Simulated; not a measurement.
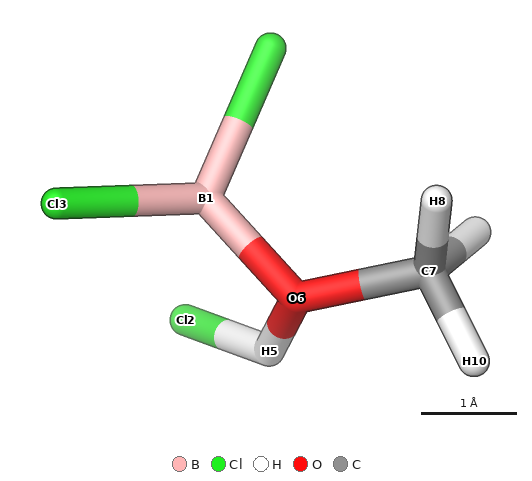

*The starting structure (stick view, seen at a tilt; atoms are numbered from 1 in the order of the input).*

## Molecular dynamics, with input and output: CH$_{4}$BCl$_{3}$O (part 1 of 3)

CH$_{4}$BCl$_{3}$O, computed with RKS PBE/def2-SVP.

It belongs to a series of runs on one base structure; here: dynamics from the highest image of the converged band. Figures and captions count atoms from 1; the log counts them from 0 in places.

What the program printed
```
Engine: dft, x86_64-unknown-linux-gnu
Functional definition: PBE
  parameter kappa = 0.804
  parameter beta = 0.06672455060314922
  exchange = pbe_x(kappa = kappa, mu = beta*pi^2/3)
  correlation = pbe_c(beta = beta)
1272 factors; their error is unknown
mean field evaluation 1: about -41357.3890 eV, gradient 4.4e1 eV
mean field evaluation 2: about -41348.0620 eV, gradient 8.1e1 eV
mean field evaluation 4: about -41361.6122 eV, gradient 4.1e0 eV
mean field evaluation 8: about -41361.6508 eV, gradient 1.3e-1 eV
mean field evaluation 16: about -41361.5886 eV, gradient 1.4e-4 eV
mean field -41361.58857559 eV, -1520.0103442611 hartree, gradient 1.9e-5 eV, S^2 0.000000; 0 other end points of the search recorded, 0 dependent functions left out
the calculation of the forces begins
reference -41361.58860740 eV, -1520.0103454304 hartree; 37, 37 occupied and 79, 79 virtual orbitals, 1272 factors
md step     0: t =     0.00 fs  T =   100.0 K  F+E_penalty+E_count = -41361.58857559 eV  E_kin = 0.103408 eV  conserved = -41361.48516759 eV  (28 SCF iters)
these checks for a lower state are left out or cut short: starts, cluster_reference, orbital_swaps, neighbouring_geometries, increment
1272 factors; their error is unknown
mean field -41361.58465436 eV, -1520.0102001586 hartree, gradient 1.2e-5 eV, S^2 0.000000; 0 other end points of the search recorded, 0 dependent functions left out
the calculation of the forces begins
reference -41361.58468618 eV, -1520.0102013279 hartree; 37, 37 occupied and 79, 79 virtual orbitals, 1272 factors
md step     1: t =     0.50 fs  T =    96.2 K  F+E_penalty+E_count = -41361.58465436 eV  E_kin = 0.099528 eV  conserved = -41361.48512673 eV  (31 SCF iters)
[... from here on the SCF iterations and repeated set-up lines of each step are left out, up to the last step ...]
md step     2: t =     1.00 fs  T =    85.9 K  F+E_penalty+E_count = -41361.57379778 eV  E_kin = 0.088848 eV  conserved = -41361.48494945 eV  (31 SCF iters)
md step     3: t =     1.50 fs  T =    71.8 K  F+E_penalty+E_count = -41361.55888387 eV  E_kin = 0.074200 eV  conserved = -41361.48468381 eV  (31 SCF iters)
md step     4: t =     2.00 fs  T =    57.7 K  F+E_penalty+E_count = -41361.54411520 eV  E_kin = 0.059692 eV  conserved = -41361.48442342 eV  (31 SCF iters)
md step     5: t =     2.50 fs  T =    47.7 K  F+E_penalty+E_count = -41361.53356425 eV  E_kin = 0.049294 eV  conserved = -41361.48427062 eV  (31 SCF iters)
md step     6: t =     3.00 fs  T =    43.8 K  F+E_penalty+E_count = -41361.52961198 eV  E_kin = 0.045327 eV  conserved = -41361.48428491 eV  (31 SCF iters)
md step     7: t =     3.50 fs  T =    46.0 K  F+E_penalty+E_count = -41361.53204811 eV  E_kin = 0.047598 eV  conserved = -41361.48445044 eV  (32 SCF iters)
md step     8: t =     4.00 fs  T =    51.9 K  F+E_penalty+E_count = -41361.53830983 eV  E_kin = 0.053624 eV  conserved = -41361.48468569 eV  (32 SCF iters)
md step     9: t =     4.50 fs  T =    57.8 K  F+E_penalty+E_count = -41361.54470912 eV  E_kin = 0.059819 eV  conserved = -41361.48489024 eV  (31 SCF iters)
md step    10: t =     5.00 fs  T =    60.9 K  F+E_penalty+E_count = -41361.54797703 eV  E_kin = 0.062986 eV  conserved = -41361.48499124 eV  (31 SCF iters)
md step    11: t =     5.50 fs  T =    59.4 K  F+E_penalty+E_count = -41361.54641261 eV  E_kin = 0.061446 eV  conserved = -41361.48496672 eV  (31 SCF iters)
md step    12: t =     6.00 fs  T =    53.6 K  F+E_penalty+E_count = -41361.54026607 eV  E_kin = 0.055426 eV  conserved = -41361.48484034 eV  (31 SCF iters)
md step    13: t =     6.50 fs  T =    45.2 K  F+E_penalty+E_count = -41361.53140913 eV  E_kin = 0.046748 eV  conserved = -41361.48466132 eV  (31 SCF iters)
md step    14: t =     7.00 fs  T =    36.8 K  F+E_penalty+E_count = -41361.52258670 eV  E_kin = 0.038103 eV  conserved = -41361.48448346 eV  (31 SCF iters)
md step    15: t =     7.50 fs  T =    31.2 K  F+E_penalty+E_count = -41361.51656914 eV  E_kin = 0.032217 eV  conserved = -41361.48435170 eV  (24 SCF iters)
md step    16: t =     8.00 fs  T =    30.1 K  F+E_penalty+E_count = -41361.51542730 eV  E_kin = 0.031131 eV  conserved = -41361.48429594 eV  (24 SCF iters)
md step    17: t =     8.50 fs  T =    34.5 K  F+E_penalty+E_count = -41361.52004113 eV  E_kin = 0.035712 eV  conserved = -41361.48432931 eV  (24 SCF iters)
md step    18: t =     9.00 fs  T =    43.9 K  F+E_penalty+E_count = -41361.52988139 eV  E_kin = 0.045433 eV  conserved = -41361.48444801 eV  (29 SCF iters)
md step    19: t =     9.50 fs  T =    56.5 K  F+E_penalty+E_count = -41361.54307322 eV  E_kin = 0.058442 eV  conserved = -41361.48463082 eV  (32 SCF iters)
md step    20: t =    10.00 fs  T =    69.5 K  F+E_penalty+E_count = -41361.55674470 eV  E_kin = 0.071905 eV  conserved = -41361.48483976 eV  (31 SCF iters)
md step    21: t =    10.50 fs  T =    79.9 K  F+E_penalty+E_count = -41361.56764624 eV  E_kin = 0.082623 eV  conserved = -41361.48502294 eV  (30 SCF iters)
md step    22: t =    11.00 fs  T =    85.0 K  F+E_penalty+E_count = -41361.57297874 eV  E_kin = 0.087855 eV  conserved = -41361.48512402 eV  (30 SCF iters)
md step    23: t =    11.50 fs  T =    83.3 K  F+E_penalty+E_count = -41361.57126992 eV  E_kin = 0.086170 eV  conserved = -41361.48509954 eV  (31 SCF iters)
md step    24: t =    12.00 fs  T =    75.5 K  F+E_penalty+E_count = -41361.56302217 eV  E_kin = 0.078081 eV  conserved = -41361.48494163 eV  (31 SCF iters)
md step    25: t =    12.50 fs  T =    63.9 K  F+E_penalty+E_count = -41361.55079512 eV  E_kin = 0.066101 eV  conserved = -41361.48469400 eV  (31 SCF iters)
md step    26: t =    13.00 fs  T =    52.3 K  F+E_penalty+E_count = -41361.53850242 eV  E_kin = 0.054058 eV  conserved = -41361.48444445 eV  (31 SCF iters)
md step    27: t =    13.50 fs  T =    44.2 K  F+E_penalty+E_count = -41361.53004469 eV  E_kin = 0.045754 eV  conserved = -41361.48429118 eV  (31 SCF iters)
md step    28: t =    14.00 fs  T =    42.1 K  F+E_penalty+E_count = -41361.52781007 eV  E_kin = 0.043516 eV  conserved = -41361.48429369 eV  (32 SCF iters)
md step    29: t =    14.50 fs  T =    45.8 K  F+E_penalty+E_count = -41361.53177072 eV  E_kin = 0.047329 eV  conserved = -41361.48444145 eV  (32 SCF iters)
md step    30: t =    15.00 fs  T =    53.2 K  F+E_penalty+E_count = -41361.53963768 eV  E_kin = 0.054976 eV  conserved = -41361.48466203 eV  (31 SCF iters)
md step    31: t =    15.50 fs  T =    61.0 K  F+E_penalty+E_count = -41361.54795627 eV  E_kin = 0.063095 eV  conserved = -41361.48486176 eV  (31 SCF iters)
md step    32: t =    16.00 fs  T =    66.3 K  F+E_penalty+E_count = -41361.55354177 eV  E_kin = 0.068572 eV  conserved = -41361.48497007 eV  (30 SCF iters)
md step    33: t =    16.50 fs  T =    67.3 K  F+E_penalty+E_count = -41361.55458996 eV  E_kin = 0.069628 eV  conserved = -41361.48496206 eV  (31 SCF iters)
md step    34: t =    17.00 fs  T =    64.1 K  F+E_penalty+E_count = -41361.55110225 eV  E_kin = 0.066247 eV  conserved = -41361.48485537 eV  (31 SCF iters)
md step    35: t =    17.50 fs  T =    58.0 K  F+E_penalty+E_count = -41361.54464766 eV  E_kin = 0.059955 eV  conserved = -41361.48469244 eV  (31 SCF iters)
md step    36: t =    18.00 fs  T =    51.4 K  F+E_penalty+E_count = -41361.53771690 eV  E_kin = 0.053194 eV  conserved = -41361.48452293 eV  (31 SCF iters)
md step    37: t =    18.50 fs  T =    47.0 K  F+E_penalty+E_count = -41361.53295121 eV  E_kin = 0.048563 eV  conserved = -41361.48438861 eV  (29 SCF iters)
md step    38: t =    19.00 fs  T =    46.6 K  F+E_penalty+E_count = -41361.53246142 eV  E_kin = 0.048142 eV  conserved = -41361.48431948 eV  (31 SCF iters)
md step    39: t =    19.50 fs  T =    51.3 K  F+E_penalty+E_count = -41361.53733883 eV  E_kin = 0.053008 eV  conserved = -41361.48433059 eV  (31 SCF iters)
md step    40: t =    20.00 fs  T =    60.9 K  F+E_penalty+E_count = -41361.54740727 eV  E_kin = 0.062986 eV  conserved = -41361.48442149 eV  (31 SCF iters)
md step    41: t =    20.50 fs  T =    74.1 K  F+E_penalty+E_count = -41361.56123224 eV  E_kin = 0.076657 eV  conserved = -41361.48457551 eV  (31 SCF iters)
md step    42: t =    21.00 fs  T =    88.6 K  F+E_penalty+E_count = -41361.57639849 eV  E_kin = 0.091639 eV  conserved = -41361.48475931 eV  (30 SCF iters)
md step    43: t =    21.50 fs  T =   101.7 K  F+E_penalty+E_count = -41361.59005332 eV  E_kin = 0.105128 eV  conserved = -41361.48492558 eV  (31 SCF iters)
md step    44: t =    22.00 fs  T =   110.9 K  F+E_penalty+E_count = -41361.59966466 eV  E_kin = 0.114644 eV  conserved = -41361.48502097 eV  (31 SCF iters)
md step    45: t =    22.50 fs  T =   114.9 K  F+E_penalty+E_count = -41361.60385284 eV  E_kin = 0.118851 eV  conserved = -41361.48500219 eV  (31 SCF iters)
md step    46: t =    23.00 fs  T =   114.3 K  F+E_penalty+E_count = -41361.60303939 eV  E_kin = 0.118182 eV  conserved = -41361.48485739 eV  (31 SCF iters)
md step    47: t =    23.50 fs  T =   111.2 K  F+E_penalty+E_count = -41361.59959274 eV  E_kin = 0.114970 eV  conserved = -41361.48462300 eV  (31 SCF iters)
md step    48: t =    24.00 fs  T =   109.1 K  F+E_penalty+E_count = -41361.59723914 eV  E_kin = 0.112860 eV  conserved = -41361.48437887 eV  (31 SCF iters)
md step    49: t =    24.50 fs  T =   111.8 K  F+E_penalty+E_count = -41361.59981455 eV  E_kin = 0.115594 eV  conserved = -41361.48422061 eV  (31 SCF iters)
md step    50: t =    25.00 fs  T =   121.5 K  F+E_penalty+E_count = -41361.60980774 eV  E_kin = 0.125593 eV  conserved = -41361.48421461 eV  (30 SCF iters)
md step    51: t =    25.50 fs  T =   138.3 K  F+E_penalty+E_count = -41361.62735819 eV  E_kin = 0.142992 eV  conserved = -41361.48436637 eV  (30 SCF iters)
md step    52: t =    26.00 fs  T =   160.1 K  F+E_penalty+E_count = -41361.65017588 eV  E_kin = 0.165553 eV  conserved = -41361.48462308 eV  (29 SCF iters)
md step    53: t =    26.50 fs  T =   183.2 K  F+E_penalty+E_count = -41361.67435589 eV  E_kin = 0.189451 eV  conserved = -41361.48490464 eV  (30 SCF iters)
md step    54: t =    27.00 fs  T =   203.6 K  F+E_penalty+E_count = -41361.69563123 eV  E_kin = 0.210492 eV  conserved = -41361.48513962 eV  (30 SCF iters)
md step    55: t =    27.50 fs  T =   217.8 K  F+E_penalty+E_count = -41361.71052753 eV  E_kin = 0.225248 eV  conserved = -41361.48527940 eV  (30 SCF iters)
md step    56: t =    28.00 fs  T =   224.2 K  F+E_penalty+E_count = -41361.71715475 eV  E_kin = 0.231858 eV  conserved = -41361.48529694 eV  (28 SCF iters)
md step    57: t =    28.50 fs  T =   222.9 K  F+E_penalty+E_count = -41361.71566204 eV  E_kin = 0.230490 eV  conserved = -41361.48517223 eV  (29 SCF iters)
md step    58: t =    29.00 fs  T =   216.2 K  F+E_penalty+E_count = -41361.70849729 eV  E_kin = 0.223597 eV  conserved = -41361.48490067 eV  (29 SCF iters)
md step    59: t =    29.50 fs  T =   208.7 K  F+E_penalty+E_count = -41361.70036240 eV  E_kin = 0.215840 eV  conserved = -41361.48452286 eV  (30 SCF iters)
md step    60: t =    30.00 fs  T =   206.3 K  F+E_penalty+E_count = -41361.69743861 eV  E_kin = 0.213282 eV  conserved = -41361.48415651 eV  (28 SCF iters)
md step    61: t =    30.50 fs  T =   214.2 K  F+E_penalty+E_count = -41361.70549793 eV  E_kin = 0.221523 eV  conserved = -41361.48397508 eV  (30 SCF iters)
md step    62: t =    31.00 fs  T =   235.2 K  F+E_penalty+E_count = -41361.72730390 eV  E_kin = 0.243195 eV  conserved = -41361.48410847 eV  (30 SCF iters)
md step    63: t =    31.50 fs  T =   267.1 K  F+E_penalty+E_count = -41361.76075217 eV  E_kin = 0.276215 eV  conserved = -41361.48453672 eV  (29 SCF iters)
md step    64: t =    32.00 fs  T =   303.8 K  F+E_penalty+E_count = -41361.79923730 eV  E_kin = 0.314152 eV  conserved = -41361.48508505 eV  (29 SCF iters)
md step    65: t =    32.50 fs  T =   337.3 K  F+E_penalty+E_count = -41361.83429552 eV  E_kin = 0.348765 eV  conserved = -41361.48553033 eV  (31 SCF iters)
md step    66: t =    33.00 fs  T =   361.0 K  F+E_penalty+E_count = -41361.85899257 eV  E_kin = 0.373273 eV  conserved = -41361.48571946 eV  (31 SCF iters)
md step    67: t =    33.50 fs  T =   372.0 K  F+E_penalty+E_count = -41361.87031441 eV  E_kin = 0.384697 eV  conserved = -41361.48561708 eV  (31 SCF iters)
md step    68: t =    34.00 fs  T =   371.8 K  F+E_penalty+E_count = -41361.86979193 eV  E_kin = 0.384506 eV  conserved = -41361.48528599 eV  (30 SCF iters)
md step    69: t =    34.50 fs  T =   365.3 K  F+E_penalty+E_count = -41361.86256988 eV  E_kin = 0.377723 eV  conserved = -41361.48484737 eV  (30 SCF iters)
md step    70: t =    35.00 fs  T =   358.8 K  F+E_penalty+E_count = -41361.85551836 eV  E_kin = 0.371077 eV  conserved = -41361.48444107 eV  (30 SCF iters)
md step    71: t =    35.50 fs  T =   358.6 K  F+E_penalty+E_count = -41361.85503432 eV  E_kin = 0.370849 eV  conserved = -41361.48418570 eV  (30 SCF iters)
md step    72: t =    36.00 fs  T =   368.5 K  F+E_penalty+E_count = -41361.86516179 eV  E_kin = 0.381014 eV  conserved = -41361.48414808 eV  (30 SCF iters)
md step    73: t =    36.50 fs  T =   388.9 K  F+E_penalty+E_count = -41361.88652763 eV  E_kin = 0.402197 eV  conserved = -41361.48433033 eV  (29 SCF iters)
md step    74: t =    37.00 fs  T =   417.4 K  F+E_penalty+E_count = -41361.91628964 eV  E_kin = 0.431608 eV  conserved = -41361.48468206 eV  (30 SCF iters)
md step    75: t =    37.50 fs  T =   448.5 K  F+E_penalty+E_count = -41361.94892942 eV  E_kin = 0.463806 eV  conserved = -41361.48512388 eV  (28 SCF iters)
md step    76: t =    38.00 fs  T =   475.8 K  F+E_penalty+E_count = -41361.97755894 eV  E_kin = 0.492001 eV  conserved = -41361.48555818 eV  (28 SCF iters)
md step    77: t =    38.50 fs  T =   492.9 K  F+E_penalty+E_count = -41361.99554986 eV  E_kin = 0.509685 eV  conserved = -41361.48586509 eV  (29 SCF iters)
md step    78: t =    39.00 fs  T =   495.7 K  F+E_penalty+E_count = -41361.99848920 eV  E_kin = 0.512584 eV  conserved = -41361.48590522 eV  (30 SCF iters)
md step    79: t =    39.50 fs  T =   484.2 K  F+E_penalty+E_count = -41361.98630693 eV  E_kin = 0.500732 eV  conserved = -41361.48557529 eV  (30 SCF iters)
md step    80: t =    40.00 fs  T =   463.9 K  F+E_penalty+E_count = -41361.96465458 eV  E_kin = 0.479726 eV  conserved = -41361.48492905 eV  (29 SCF iters)
md step    81: t =    40.50 fs  T =   444.4 K  F+E_penalty+E_count = -41361.94380608 eV  E_kin = 0.459547 eV  conserved = -41361.48425949 eV  (29 SCF iters)
md step    82: t =    41.00 fs  T =   435.3 K  F+E_penalty+E_count = -41361.93409186 eV  E_kin = 0.450120 eV  conserved = -41361.48397223 eV  (29 SCF iters)
md step    83: t =    41.50 fs  T =   440.6 K  F+E_penalty+E_count = -41361.93990366 eV  E_kin = 0.455639 eV  conserved = -41361.48426462 eV  (30 SCF iters)
md step    84: t =    42.00 fs  T =   456.4 K  F+E_penalty+E_count = -41361.95684436 eV  E_kin = 0.471902 eV  conserved = -41361.48494195 eV  (30 SCF iters)
md step    85: t =    42.50 fs  T =   472.8 K  F+E_penalty+E_count = -41361.97456344 eV  E_kin = 0.488963 eV  conserved = -41361.48560004 eV  (31 SCF iters)
md step    86: t =    43.00 fs  T =   480.4 K  F+E_penalty+E_count = -41361.98274801 eV  E_kin = 0.496804 eV  conserved = -41361.48594437 eV  (30 SCF iters)
md step    87: t =    43.50 fs  T =   473.7 K  F+E_penalty+E_count = -41361.97571131 eV  E_kin = 0.489793 eV  conserved = -41361.48591790 eV  (30 SCF iters)
md step    88: t =    44.00 fs  T =   452.5 K  F+E_penalty+E_count = -41361.95353367 eV  E_kin = 0.467914 eV  conserved = -41361.48561963 eV  (31 SCF iters)
md step    89: t =    44.50 fs  T =   421.2 K  F+E_penalty+E_count = -41361.92071944 eV  E_kin = 0.435532 eV  conserved = -41361.48518755 eV  (29 SCF iters)
md step    90: t =    45.00 fs  T =   386.2 K  F+E_penalty+E_count = -41361.88405663 eV  E_kin = 0.399311 eV  conserved = -41361.48474553 eV  (29 SCF iters)
md step    91: t =    45.50 fs  T =   354.1 K  F+E_penalty+E_count = -41361.85058319 eV  E_kin = 0.366185 eV  conserved = -41361.48439824 eV  (29 SCF iters)
md step    92: t =    46.00 fs  T =   330.3 K  F+E_penalty+E_count = -41361.82583890 eV  E_kin = 0.341605 eV  conserved = -41361.48423414 eV  (28 SCF iters)
md step    93: t =    46.50 fs  T =   317.3 K  F+E_penalty+E_count = -41361.81242725 eV  E_kin = 0.328114 eV  conserved = -41361.48431304 eV  (29 SCF iters)
md step    94: t =    47.00 fs  T =   313.8 K  F+E_penalty+E_count = -41361.80910598 eV  E_kin = 0.324467 eV  conserved = -41361.48463912 eV  (28 SCF iters)
md step    95: t =    47.50 fs  T =   314.9 K  F+E_penalty+E_count = -41361.81081069 eV  E_kin = 0.325678 eV  conserved = -41361.48513296 eV  (28 SCF iters)
md step    96: t =    48.00 fs  T =   313.7 K  F+E_penalty+E_count = -41361.81001742 eV  E_kin = 0.324400 eV  conserved = -41361.48561712 eV  (29 SCF iters)
md step    97: t =    48.50 fs  T =   303.4 K  F+E_penalty+E_count = -41361.79959802 eV  E_kin = 0.313756 eV  conserved = -41361.48584201 eV  (29 SCF iters)
md step    98: t =    49.00 fs  T =   281.4 K  F+E_penalty+E_count = -41361.77663415 eV  E_kin = 0.291036 eV  conserved = -41361.48559862 eV  (29 SCF iters)
md step    99: t =    49.50 fs  T =   251.9 K  F+E_penalty+E_count = -41361.74538019 eV  E_kin = 0.260467 eV  conserved = -41361.48491275 eV  (29 SCF iters)
md step   100: t =    50.00 fs  T =   224.7 K  F+E_penalty+E_count = -41361.71654700 eV  E_kin = 0.232385 eV  conserved = -41361.48416155 eV  (30 SCF iters)
md step   101: t =    50.50 fs  T =   210.5 K  F+E_penalty+E_count = -41361.70152719 eV  E_kin = 0.217669 eV  conserved = -41361.48385824 eV  (30 SCF iters)
md step   102: t =    51.00 fs  T =   213.4 K  F+E_penalty+E_count = -41361.70489644 eV  E_kin = 0.220704 eV  conserved = -41361.48419242 eV  (30 SCF iters)
md step   103: t =    51.50 fs  T =   229.0 K  F+E_penalty+E_count = -41361.72166565 eV  E_kin = 0.236814 eV  conserved = -41361.48485215 eV  (31 SCF iters)
md step   104: t =    52.00 fs  T =   247.9 K  F+E_penalty+E_count = -41361.74174237 eV  E_kin = 0.256383 eV  conserved = -41361.48535916 eV  (31 SCF iters)
md step   105: t =    52.50 fs  T =   262.6 K  F+E_penalty+E_count = -41361.75698879 eV  E_kin = 0.271515 eV  conserved = -41361.48547410 eV  (29 SCF iters)
md step   106: t =    53.00 fs  T =   270.6 K  F+E_penalty+E_count = -41361.76505679 eV  E_kin = 0.279794 eV  conserved = -41361.48526294 eV  (29 SCF iters)
md step   107: t =    53.50 fs  T =   274.4 K  F+E_penalty+E_count = -41361.76871713 eV  E_kin = 0.283794 eV  conserved = -41361.48492320 eV  (30 SCF iters)
md step   108: t =    54.00 fs  T =   278.9 K  F+E_penalty+E_count = -41361.77300173 eV  E_kin = 0.288378 eV  conserved = -41361.48462368 eV  (29 SCF iters)
md step   109: t =    54.50 fs  T =   288.3 K  F+E_penalty+E_count = -41361.78255654 eV  E_kin = 0.298103 eV  conserved = -41361.48445308 eV  (30 SCF iters)
md step   110: t =    55.00 fs  T =   305.3 K  F+E_penalty+E_count = -41361.80011947 eV  E_kin = 0.315679 eV  conserved = -41361.48444002 eV  (29 SCF iters)
md step   111: t =    55.50 fs  T =   330.1 K  F+E_penalty+E_count = -41361.82594541 eV  E_kin = 0.341359 eV  conserved = -41361.48458685 eV  (30 SCF iters)
md step   112: t =    56.00 fs  T =   360.5 K  F+E_penalty+E_count = -41361.85771954 eV  E_kin = 0.372834 eV  conserved = -41361.48488530 eV  (28 SCF iters)
```

Time and hardware: the PBE/def2-SVP dynamics run behind this (10 atoms in its input) took 3.9 min on 2 threads of Intel Xeon 6975P-C (Granite Rapids), with a peak memory of 0.18 GiB. Launch command: `dft run input.yaml --threads 2 --pin off --max-ram 3072MiB --backend cpu --events-out ev --progress --plain --runs-dir out`. The host was shared, so the time is rough. The program was a development build.
